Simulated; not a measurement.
# Bi on Au(111), bridge start, 2x2 cell: photoemission fingerprints, part 2 of 4

Wanted: core-level shifts and unfolded surface bands for Bi on Au(111), bridge start, 2x2 cell.

DFT, PBE, plane-wave PAW, scalar-relativistic; PAW set soft_1 (the session's first sound run).

So far, work function, upper face (eV): step 2 (the clean face) 5.26.

### Step 3. Relaxing the atoms

System of this step: BiAu16. The cell holds 17 atoms: 1 Bi and 16 Au. Cell: a = 5.883 Å, b = 5.883 Å, c = 24.355 Å, α = 90.0°, β = 90.0°, γ = 60.0°. It derives from Au. How the cell was made: adsorbate; added: Bi; site: bridge; coverage 0.25 monolayer; cell: 2x2; on one face. Regions: ad, 1 atom (1 Bi); L1, 4 atoms (4 Au); L2, 4 atoms (4 Au); L3, 4 atoms (4 Au); rest, 4 atoms (4 Au). Vacuum lies along c.

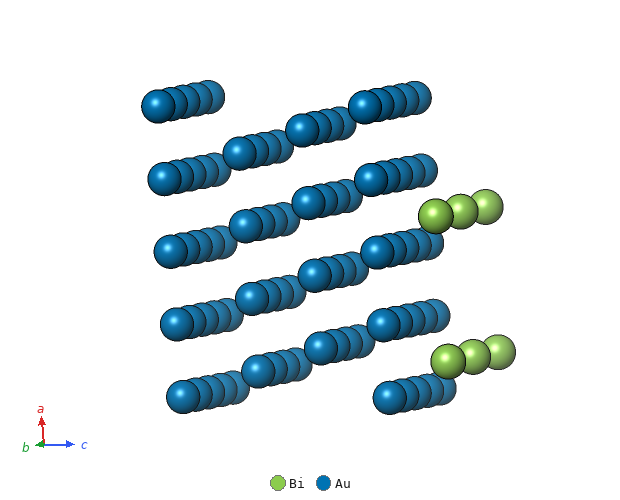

The cell of this step (bismuth green, gold blue). 2×2×1 cells are drawn. Some periodic images of atoms are drawn too.

Levels and vacuum steps follow bond lengths, so the atoms are relaxed first. 8 atoms are held to stand for the bulk. A dipole correction cancels the field between unlike faces.

input.yaml reads:

```yaml
crystal:
  lattice:
    - [5.8831284195, 0.0, 0.0]
    - [2.9415642097, 5.094938665, 0.0]
    - [0.0, 0.0, 24.3553313595]
  atoms:
    - { symbol: Bi, position: [0.251273547, 0.0, 0.692059209] }
    - { symbol: Au, position: [0.0, 0.0, 0.603782849] }
    - { symbol: Au, position: [0.5, 0.0, 0.603782849] }
    - { symbol: Au, position: [0.0, 0.5, 0.603782849] }
    - { symbol: Au, position: [0.5, 0.5, 0.603782849] }
    - { symbol: Au, position: [0.833333333, 0.333333333, 0.50516883] }
    - { symbol: Au, position: [0.333333333, 0.333333333, 0.50516883] }
    - { symbol: Au, position: [0.833333333, 0.833333333, 0.50516883] }
    - { symbol: Au, position: [0.333333333, 0.833333333, 0.50516883] }
    - { symbol: Au, position: [0.166666667, 0.166666667, 0.40655481] }
    - { symbol: Au, position: [0.666666667, 0.166666667, 0.40655481] }
    - { symbol: Au, position: [0.166666667, 0.666666667, 0.40655481] }
    - { symbol: Au, position: [0.666666667, 0.666666667, 0.40655481] }
    - { symbol: Au, position: [0.0, 0.0, 0.307940791] }
    - { symbol: Au, position: [0.5, 0.0, 0.307940791] }
    - { symbol: Au, position: [0.0, 0.5, 0.307940791] }
    - { symbol: Au, position: [0.5, 0.5, 0.307940791] }
kpoints:
  mp_grid: { grid: [6, 6, 1] }
scf:
  occupations: { method: fermi_dirac, width: 0.05 }
  n_extra_bands: 14
hamiltonian:
  xc: pbe
  pseudopotentials: { kind: paw, paw: { folder: soft_1 } }
output:
  forces: true
  write_potential: true
  volumetric_format: []
efield:
  axis: 3
  dipole_correction: true
relax:
  f_tol: 0.03
  max_steps: 45
  constraints: [{ sites: [9, 10, 11, 12, 13, 14, 15, 16] }]
```

Command:

```bash
dft run input.yaml --threads 8 --pin off --max-ram 40960MiB --backend cuda --events-out ev --progress --plain --runs-dir out
```

Numbers of over 12 decimals in the logs are rounded to 6 here.

What it wrote:

```text
[...]
concurrent solve slots: 7 of 8 are kept, ahead of what memory takes: no pass of the eigensolver takes more rounds on 7
[...]
Crystal: 17 atoms, lattice volume = 730.031 Å³
Basis set: ecut = 420 eV, 14145 PW (Γ), exchange–correlation on 80×80×360 points (8 copies of the dense FFT grid, shifted against one another)
Bands: 174, of which v1, the nominal top of the filled ones, is band 160 counted from 1 (159 counted from 0)
Symmetry: 1 space group operations
[...]
k-points: 20 of 36 (time reversal used)
[...]
SCF iter   1: F=—  HF=-222819.734878 eV  |F-HF|=—  |Δ(HF+E_count)|=         —  Δρ=4.15e-2  dr2=1.61e1  ethr=3.10e-3  p=0.000 e·Å  D=1.33e-8 V/Å  ΔV_dip=-0.00 eV  dr2_dipole=9.95e-3  V_vac-E_F(+/−)=4.24/4.24 eV  ⟨swp⟩=6.0  Hψ=13416  notcnv=0  defer=7
[...]
SCF iter   2: F=—  HF=-222819.638143 eV  |F-HF|=—  |Δ(HF+E_count)|=   9.67e-2  Δρ=4.20e-2  dr2=1.24e1  ethr=3.10e-3  p=0.276 e·Å  D=6.84e-2 V/Å  ΔV_dip=-1.67 eV  dr2_dipole=8.60e-2  V_vac-E_F(+/−)=4.09/5.75 eV  ⟨swp⟩=3.0  Hψ=8941  notcnv=0  defer=83
[...]
SCF iter   7: F=-222815.732665 eV  HF=-222815.732670 eV  |F-HF|=4.93e-6  |Δ(HF+E_count)|=   9.03e-5  Δρ=4.04e-5  dr2=2.18e-5  ethr=7.05e-9  p=0.206 e·Å  D=5.09e-2 V/Å  ΔV_dip=-1.24 eV  dr2_dipole=1.61e-6  V_vac-E_F(+/−)=3.97/5.21 eV  ⟨swp⟩=11.2  Hψ=37178  notcnv=0
SCF 1 converged in 7 iterations: F = -222815.732665 eV  dr2 = 2.18e-5
[...]
relax step   1: F+E_penalty+E_count = -222815.73266491 eV  Δ(F+E_penalty+E_count) = +0.000e0 eV  max|allowed force component| = 1.243e0 eV/Å  Δτ_max = 0.0000 Å  (7 SCF iters, dr2 threshold 2.25e-5 eV, accepted)
[...]
SCF 2 converged in 5 iterations: F = -222815.774908 eV  dr2 = 1.88e-5
[...]
SCF 3 converged in 5 iterations: F = -222815.973884 eV  dr2 = 3.12e-6
[...]
SCF 4 converged in 6 iterations: F = -222816.033905 eV  dr2 = 4.51e-6
[...]
SCF 5 converged in 6 iterations: F = -222816.076023 eV  dr2 = 1.00e-6
[...]
SCF 6 converged in 5 iterations: F = -222816.105503 eV  dr2 = 6.38e-6
[...]
SCF 7 converged in 5 iterations: F = -222816.117041 eV  dr2 = 5.28e-6
[...]
SCF 8 converged in 5 iterations: F = -222816.117043 eV  dr2 = 3.40e-9
[...]
SCF 9 converged in 6 iterations: F = -222816.117486 eV  dr2 = 9.44e-8
[...]
SCF converged after 6 iterations
[...]
--- Relaxed structure (9 steps of the walk, 9 accepted, 0 SCFs on fresh bases) ---
  F+E_penalty+E_count = -222816.11748566 eV   max|allowed force component| = 9.405e-3 eV/Å
  atoms:
    - { symbol: Bi, position: [0.167010, 0.165991, 0.691358] }
    - { symbol: Au, position: [-0.00484705, -0.0087569, 0.604780] }
    - { symbol: Au, position: [0.513616, -0.00875638, 0.604781] }
    - { symbol: Au, position: [-0.00512481, 0.510262, 0.604560] }
    - { symbol: Au, position: [0.501408, 0.497199, 0.604139] }
    - { symbol: Au, position: [0.834231, 0.331783, 0.504399] }
    - { symbol: Au, position: [0.333995, 0.331783, 0.504399] }
    - { symbol: Au, position: [0.834041, 0.831926, 0.505458] }
    - { symbol: Au, position: [0.333961, 0.832086, 0.504442] }
    - { symbol: Au, position: [0.166666667, 0.166666667, 0.406555] }
    - { symbol: Au, position: [0.666667, 0.166666667, 0.406555] }
    - { symbol: Au, position: [0.166667, 0.666666667, 0.406555] }
    - { symbol: Au, position: [0.666667, 0.666666667, 0.406555] }
    - { symbol: Au, position: [0.0, 0.0, 0.307940791] }
    - { symbol: Au, position: [0.5, 0.0, 0.307940791] }
    - { symbol: Au, position: [2.7755575615628914e-17, 0.5, 0.307940791] }
    - { symbol: Au, position: [0.500000, 0.5, 0.307940791] }
```

Wall time 13 s (1 × NVIDIA GB200 with 8 threads of Arm Neoverse V2, shared host); peak memory 1.6 GiB.

Step by step:

```csv
step,energy less that of the first step (eV),largest force component (eV/Å)
1,0.0000,1.2434
2,-0.0422,1.7271
3,-0.2412,0.3048
4,-0.3012,0.1897
5,-0.3434,0.1361
6,-0.3728,0.1093
7,-0.3844,0.0138
8,-0.3844,0.0143
9,-0.3848,0.0094
```

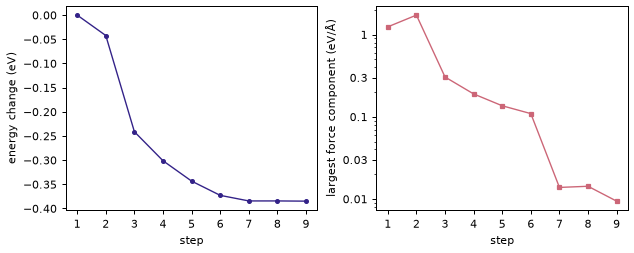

Energy and largest force along the relaxation.

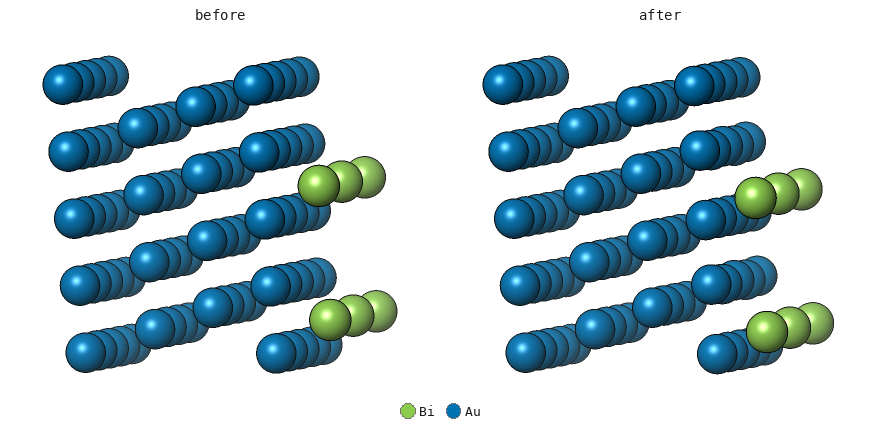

Before and after, at one scale.

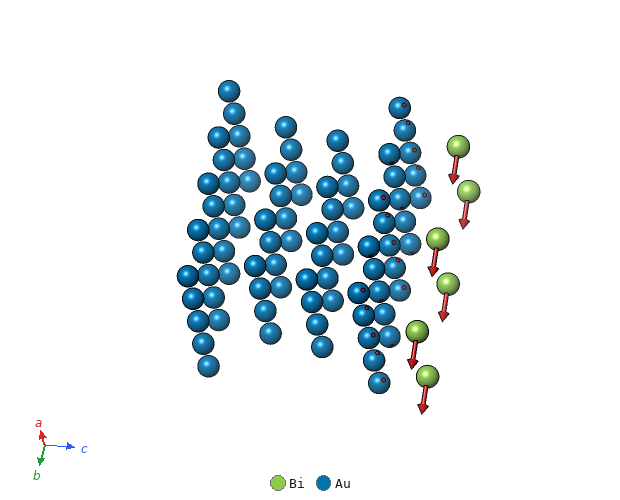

Displacements in the relaxation, exaggerated; the longest in the cell stands for 0.85 Å. 2×2×1 cells are drawn. Some periodic images of atoms are drawn too.

The atoms that moved most (Å):

```csv
atom,dx,dy,dz,length
Bi1,-0.007,0.846,-0.017,0.846
Au3,0.054,-0.045,0.024,0.074
Au2,-0.054,-0.045,0.024,0.074
Au4,0.000,0.052,0.019,0.056
Au6,0.001,-0.008,-0.019,0.020
Au7,-0.001,-0.008,-0.019,0.020
Au9,0.000,-0.006,-0.018,0.019
Au5,0.000,-0.014,0.009,0.017
```

Numbers from this step:

```yaml
free_energy: -222816.1175 eV
energy_at_zero_smearing: -222816.0922 eV
smearing_term_ts: 0.05065 eV
fermi_energy: 5.389 eV
symmetry_operations: 1
work_function_upper_face: 3.979 eV
work_function_lower_face: 5.218 eV
```

The relaxation ends 23 meV an atom lower, with a largest force component of 0.0094 eV/Å on the free atoms. For the work function, upper face, step 2 gave 5.26 eV; this run, with 17 atoms, gives 3.98 eV (-24 %).

(Continued in part 3 of 4.)

[Logs are printed without paths, hosts, clocks, repeated set-up lines and the standing remarks that a program may print on its own settings, such as how far it seeks lower states.]

[Hosts, paths, dates, database ids (printed as entryN), source tags and the programs' standing remarks are cut or masked in the printed files.]

[Maps of the electrostatic potential energy from the program leave out the sawtooth potential of an applied field or a dipole correction, so their vacuum need not be flat; work functions include it.]
